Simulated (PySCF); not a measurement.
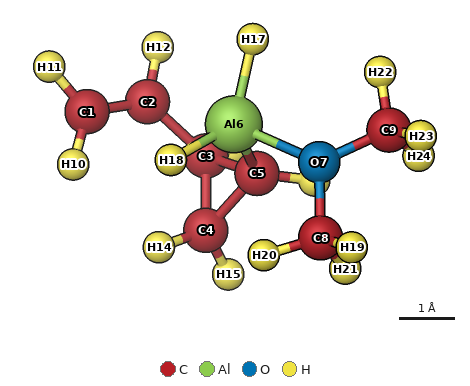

**Figure 1.** The structure as given in the input (ball-and-stick view, seen at a tilt; atoms are numbered from 1 in the order of the input). Sticks mark near contacts. Bond lengths as drawn: Al–C 1.98 Å, Al–H 1.60 to 1.61 Å, Al–O 2.03 Å, C–C 1.34 to 1.53 Å, C–H 1.09 to 1.10 Å and C–O 1.42 Å.

# C7H15AlO: NMR shielding calculation

System: C7H15AlO.
Method: GIAO PBE0/pcSseg-1 NMR shielding, non-relativistic, IEF-PCM dimethylsulfoxide (PySCF 2.14.0).

The geometry comes from this level: PBE0-D3(BJ)/def2-SVP. It belongs to a series of runs on one base structure; here: solvent dimethylsulfoxide. Figures and captions count atoms from 1; the log counts them from 0 in places.

Input:
```
{"job": {"kind": "nmr", "xc": "PBE0", "basis": "pcSseg-1", "solvent": "dimethylsulfoxide", "pop": false}, "charge": 0, "multiplicity": 1}
C     -3.107247     0.046643     1.133662
C     -2.876888     0.458903    -0.118852
C     -2.067709    -0.237540    -1.147081
C     -1.339615    -1.512770    -0.877798
C     -0.549740    -0.229167    -0.963428
Al     0.111244     0.642775     0.690622
O      2.097023     0.449865     0.340783
C      2.634987    -0.860906     0.357238
C      2.737789     1.337643    -0.557617
H     -2.760362    -0.923797     1.499173
H     -3.654668     0.674423     1.840861
H     -3.264053     1.439895    -0.422416
H     -2.429483    -0.094709    -2.171544
H     -1.453796    -1.993125     0.100015
H     -1.282399    -2.226068    -1.706201
H      0.004966    -0.100566    -1.904207
H      0.076594     2.245307     0.755442
H      0.077706    -0.225041     2.040766
H      3.701731    -0.821813     0.628271
H      2.079416    -1.426254     1.115642
H      2.513329    -1.342335    -0.627050
H      2.232272     2.306792    -0.467449
H      3.799463     1.442292    -0.283789
H      2.655285     0.969082    -1.593815
```

The first line tells a small driver script what to run in PySCF; the rest is the geometry in Å.

Run on 1 CPU thread, shared host.

Run as:
```bash
OMP_NUM_THREADS=1 python <driver script> task.json out
```

What the program printed:
```
coarse grid: 19616 points
cycle   1  E = -592.6561396824  dE =  8.135e-01  |g| = 5.165e-01  |ddm| = 4.170e+00
cycle   2  E = -592.6352360905  dE =  2.090e-02  |g| = 6.258e-01  |ddm| = 9.675e-01
cycle   3  E = -592.7187759673  dE = -8.354e-02  |g| = 7.822e-02  |ddm| = 5.579e-01
cycle   4  E = -592.7197051746  dE = -9.292e-04  |g| = 3.279e-02  |ddm| = 6.730e-02
cycle   5  E = -592.7199352593  dE = -2.301e-04  |g| = 6.923e-03  |ddm| = 2.906e-02
cycle   6  E = -592.7199439599  dE = -8.701e-06  |g| = 2.658e-03  |ddm| = 7.545e-03
final grid: 182136 points
cycle   7  E = -592.7847158370  dE = -4.806e-05  |g| = 1.374e-02  |ddm| = 3.884e-02
cycle   8  E = -592.7846842492  dE =  3.159e-05  |g| = 1.903e-02  |ddm| = 2.156e-02
cycle   9  E = -592.7847543789  dE = -7.013e-05  |g| = 1.510e-03  |ddm| = 1.239e-02
cycle  10  E = -592.7847548740  dE = -4.951e-07  |g| = 2.062e-04  |ddm| = 1.275e-03
cycle  11  E = -592.7847548816  dE = -7.618e-09  |g| = 8.913e-05  |ddm| = 2.840e-04
cycle  12  E = -592.7847548832  dE = -1.655e-09  |g| = 3.041e-05  |ddm| = 1.002e-04
cycle  13  E = -592.7847548835  dE = -2.235e-10  |g| = 4.285e-06  |ddm| = 3.018e-05
```

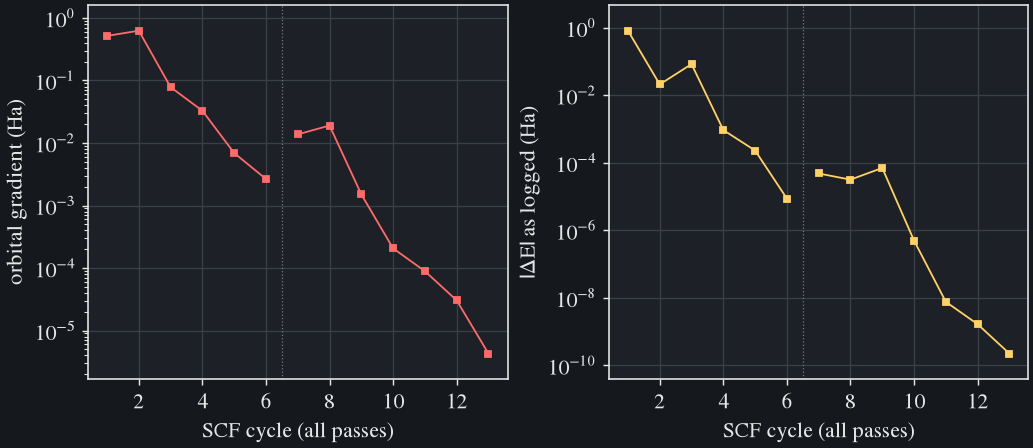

**Figure 2.** Convergence of the self-consistent field: orbital gradient and size of the energy change against the SCF cycle. The dotted line marks the change from a coarse to the final integration grid. The first 6 cycles use a coarse grid, the final grid takes over at cycle 7, and the field converges after 13 cycles in all.

```
converged SCF energy = -592.7847548835

GIAO shielding tensors (ppm)
atom      isotropic    diamagn.    paramagn.     s11        s22        s33       span
  0 C       70.368     256.613    -186.245    -43.930     83.821    171.212    215.142
  1 C       28.741     257.859    -229.118    -97.555     26.372    157.405    254.960
  2 C      167.481     258.244     -90.763    134.329    155.380    212.732     78.403
  3 C      176.694     255.517     -78.823    152.123    173.805    204.154     52.031
  4 C      179.019     251.657     -72.638    139.822    178.522    218.713     78.891
  5 Al     408.080     798.917    -390.837    393.978    408.835    421.427     27.448
  6 O      330.616     403.948     -73.332    301.777    331.889    358.181     56.404
  7 C      123.049     246.840    -123.791     92.353     93.467    183.327     90.975
  8 C      122.443     244.777    -122.334     91.363     92.723    183.242     91.878
  9 H       26.131      31.942      -5.810     22.560     24.698     31.136      8.576
 10 H       26.280      28.230      -1.951     23.768     25.223     29.848      6.080
 11 H       24.348      31.101      -6.753     22.168     23.927     26.950      4.782
 12 H       29.814      32.430      -2.616     23.120     26.850     39.474     16.354
 13 H       30.130      33.996      -3.866     25.357     27.326     37.707     12.351
 14 H       30.417      31.596      -1.179     24.604     25.916     40.732     16.128
 15 H       31.699      34.797      -3.097     25.132     28.874     41.092     15.960
 16 H       27.629      33.549      -5.921     23.669     27.349     31.868      8.199
 17 H       27.851      33.994      -6.143     23.972     28.053     31.527      7.556
 18 H       27.667      27.916      -0.249     23.741     25.013     34.245     10.504
 19 H       27.171      31.152      -3.981     23.015     26.110     32.387      9.372
 20 H       27.745      31.211      -3.466     23.690     26.930     32.616      8.926
 21 H       27.107      29.983      -2.876     22.695     25.812     32.813     10.119
 22 H       27.624      27.045       0.579     23.721     24.819     34.333     10.612
 23 H       27.715      29.995      -2.281     23.763     26.237     33.143      9.380
```

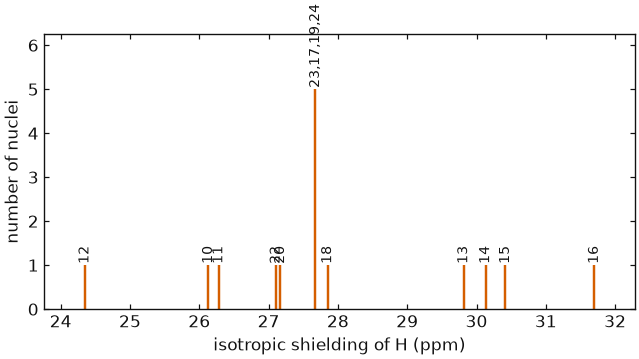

**Figure 3.** Isotropic shieldings of the hydrogen nuclei in this fixed geometry, labelled by atom number; shielding grows to the right, so chemical shift grows to the left. The least shielded is H12 (24.3 ppm), the most shielded H16 (31.7 ppm).

Results in brief:

- outcome: converged
- total energy: −592.784755 hartree
- HOMO: −6.83 eV
- LUMO: 0.13 eV
- dipole moment: 6.33 D
- isotropic shielding, C: 28.7 to 179.0 ppm
- isotropic shielding, Al: 408.1 ppm
- isotropic shielding, O: 330.6 ppm
- isotropic shielding, H: 24.3 to 31.7 ppm
- wall time: 2.1 min
- peak memory: 1.4 GiB

Hardware used: one thread of Intel Xeon at 2.5 GHz. The machine was shared with other jobs.
